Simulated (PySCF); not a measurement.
## Two runs on Si2H4ClF

System: Si2H4ClF, SMILES F[SiH2][SiH2]Cl.
Method of run 1: GIAO PBE0/6-311+G(2d,p) NMR shielding, non-relativistic, gas phase (PySCF 2.14.0).

The geometry comes from this level: PBE0-D3(BJ)/def2-SVP. Text and figures count atoms from 1; the logs count them from 0 in places.

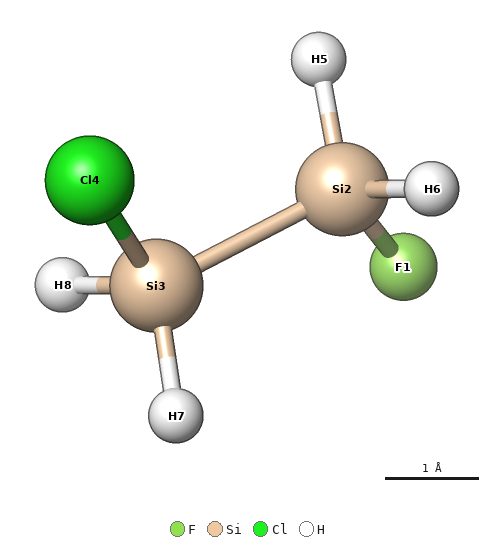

The structure (ball-and-stick view, seen at a tilt; atoms are numbered from 1 in the order of the input).

**Input, run 1**
```
{"job": {"kind": "nmr", "xc": "PBE0", "basis": "6-311+G(2d,p)", "pop": true}, "charge": 0, "multiplicity": 1}
F     -1.824949    -1.297621    -0.693316
Si    -1.172367    -0.032532     0.103917
Si     1.150564    -0.081875    -0.184278
Cl     1.852760     1.584747     0.845049
H     -1.523159    -0.146828     1.548554
H     -1.740804     1.226811    -0.455934
H      1.546340     0.035063    -1.617106
H      1.771491    -1.305397     0.399352
```

The first line tells a small driver script what to run in PySCF; the rest is the geometry in Å.

Command:
```bash
OMP_NUM_THREADS=1 python <driver script> task.json out
```

Hardware: 1 CPU thread, shared host.

**Output (run 1)**
```
coarse grid: 8440 points
cycle   1  E = -1141.0253308553  dE =  1.959e-02  |g| = 5.885e-01  |ddm| = 2.134e+00
cycle   2  E = -1140.9340012530  dE =  9.133e-02  |g| = 9.635e-01  |ddm| = 8.331e-01
cycle   3  E = -1141.0826337035  dE = -1.486e-01  |g| = 6.816e-02  |ddm| = 5.054e-01
cycle   4  E = -1141.0832301395  dE = -5.964e-04  |g| = 3.356e-02  |ddm| = 7.770e-02
cycle   5  E = -1141.0834906254  dE = -2.605e-04  |g| = 4.882e-03  |ddm| = 3.494e-02
cycle   6  E = -1141.0834958074  dE = -5.182e-06  |g| = 1.165e-03  |ddm| = 5.575e-03
final grid: 68696 points
cycle   7  E = -1141.1020232475  dE = -2.232e-05  |g| = 2.678e-03  |ddm| = 1.121e-02
cycle   8  E = -1141.1020224671  dE =  7.803e-07  |g| = 3.268e-03  |ddm| = 4.507e-03
cycle   9  E = -1141.1020246365  dE = -2.169e-06  |g| = 3.682e-04  |ddm| = 2.563e-03
cycle  10  E = -1141.1020246526  dE = -1.616e-08  |g| = 1.486e-04  |ddm| = 2.599e-04
cycle  11  E = -1141.1020246571  dE = -4.435e-09  |g| = 2.094e-05  |ddm| = 1.333e-04
cycle  12  E = -1141.1020246572  dE = -1.369e-10  |g| = 3.750e-06  |ddm| = 2.528e-05
converged SCF energy = -1141.1020246572

GIAO shielding tensors (ppm)
atom      isotropic    diamagn.    paramagn.     s11        s22        s33       span
  0 F      414.081     467.385     -53.304    380.415    421.970    439.857     59.442
  1 Si     349.124     876.921    -527.797    291.693    307.748    447.930    156.236
  2 Si     377.845     879.451    -501.606    341.499    348.321    443.714    102.215
  3 Cl    1042.311    1146.879    -104.568   1006.962   1029.424   1090.547     83.585
  4 H       25.788      28.312      -2.524     22.843     25.556     28.964      6.121
  5 H       25.794      28.319      -2.525     22.845     25.588     28.950      6.105
  6 H       26.004      28.533      -2.529     22.710     24.467     30.836      8.127
  7 H       26.005      28.533      -2.529     22.707     24.460     30.847      8.140
```

The input of run 2 differs as follows (lines with − go, lines with + come):
```diff
-"basis": "6-311+G(2d,p)"
+"basis": "6-31G*"
```

What does this change do to the results?

The total energy of run 2 is 82.4 kcal/mol higher, which measures the change of settings and not a stability. The HOMO goes from −8.38 to −8.28 eV. The LUMO goes from −1.37 to −1.11 eV. The dipole moment goes from 0.11 to 0.47 D. Of all shieldings, the largest change is that of Si2, by +43.1 ppm. Diffuse functions give room to the loosely bound empty orbitals, which lowers the LUMO. The SCF takes 11 iterations against 12. The basis functions go from 156 to 76.

**Output (run 2)**
```
coarse grid: 8440 points
cycle   1  E = -1140.9427628512  dE =  7.030e-02  |g| = 5.733e-01  |ddm| = 2.433e+00
cycle   2  E = -1140.8572442593  dE =  8.552e-02  |g| = 9.188e-01  |ddm| = 1.324e+00
cycle   3  E = -1141.0069340468  dE = -1.497e-01  |g| = 5.185e-02  |ddm| = 8.182e-01
cycle   4  E = -1141.0075083002  dE = -5.743e-04  |g| = 2.359e-02  |ddm| = 9.999e-02
cycle   5  E = -1141.0076857280  dE = -1.774e-04  |g| = 1.546e-03  |ddm| = 3.414e-02
cycle   6  E = -1141.0076863959  dE = -6.679e-07  |g| = 4.365e-04  |ddm| = 2.756e-03
final grid: 68696 points
cycle   7  E = -1140.9707072633  dE = -5.857e-06  |g| = 1.307e-03  |ddm| = 7.647e-03
cycle   8  E = -1140.9707071443  dE =  1.190e-07  |g| = 1.574e-03  |ddm| = 3.293e-03
cycle   9  E = -1140.9707077209  dE = -5.766e-07  |g| = 1.700e-04  |ddm| = 1.762e-03
cycle  10  E = -1140.9707077256  dE = -4.787e-09  |g| = 6.341e-05  |ddm| = 2.271e-04
cycle  11  E = -1140.9707077266  dE = -9.095e-10  |g| = 1.053e-05  |ddm| = 7.562e-05
converged SCF energy = -1140.9707077266

GIAO shielding tensors (ppm)
atom      isotropic    diamagn.    paramagn.     s11        s22        s33       span
  0 F      425.163     466.418     -41.255    398.643    425.745    451.101     52.459
  1 Si     392.255     877.207    -484.952    334.910    354.085    487.771    152.860
  2 Si     417.105     879.624    -462.519    382.451    385.262    483.602    101.151
  3 Cl    1083.995    1147.698     -63.703   1034.560   1071.131   1146.294    111.735
  4 H       26.222      28.325      -2.103     22.909     25.833     29.925      7.016
  5 H       26.227      28.331      -2.105     22.912     25.857     29.911      6.999
  6 H       26.682      28.640      -1.958     23.127     25.222     31.696      8.569
  7 H       26.686      28.641      -1.956     23.125     25.220     31.712      8.587
```

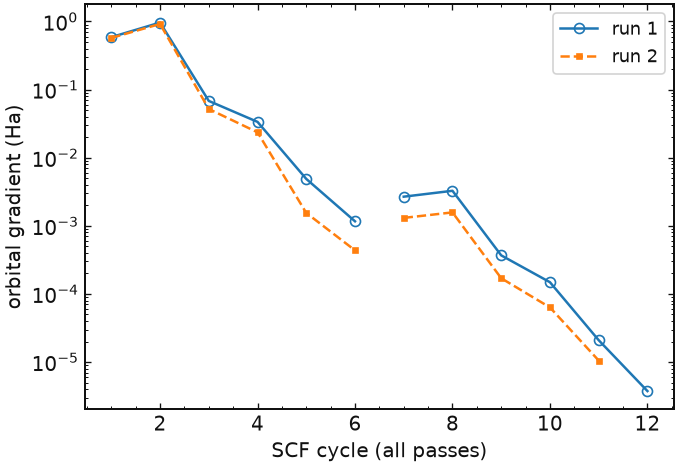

Convergence of the two runs: orbital gradient against the SCF cycle. A break in a curve parts two SCF passes (coarse and final grid). Run 1 takes 12 cycles in all, and run 2 takes 11.

**The two runs side by side**

| quantity | run 1 | run 2 |
| --- | --- | --- |
| outcome | converged | converged |
| total energy (hartree) | −1141.102025 | −1140.970708 |
| HOMO (eV) | −8.38 | −8.28 |
| LUMO (eV) | −1.37 | −1.11 |
| dipole moment (D) | 0.11 | 0.47 |
| shielding of F1 (ppm) | 414.1 | 425.2 |
| shielding of Si2 (ppm) | 349.1 | 392.3 |
| shielding of Si3 (ppm) | 377.8 | 417.1 |
| shielding of Cl4 (ppm) | 1042.3 | 1084.0 |
| shielding of H5 (ppm) | 25.8 | 26.2 |
| shielding of H7 (ppm) | 26.0 | 26.7 |
| shielding of H8 (ppm) | 26.0 | 26.7 |
| SCF iterations | 12 | 11 |
| basis functions | 156 | 76 |
| wall time (shared host) | 11 s | 5 s |

Hardware used for the timed runs behind this: one thread of Arm Neoverse V1. The machines were shared with other jobs.
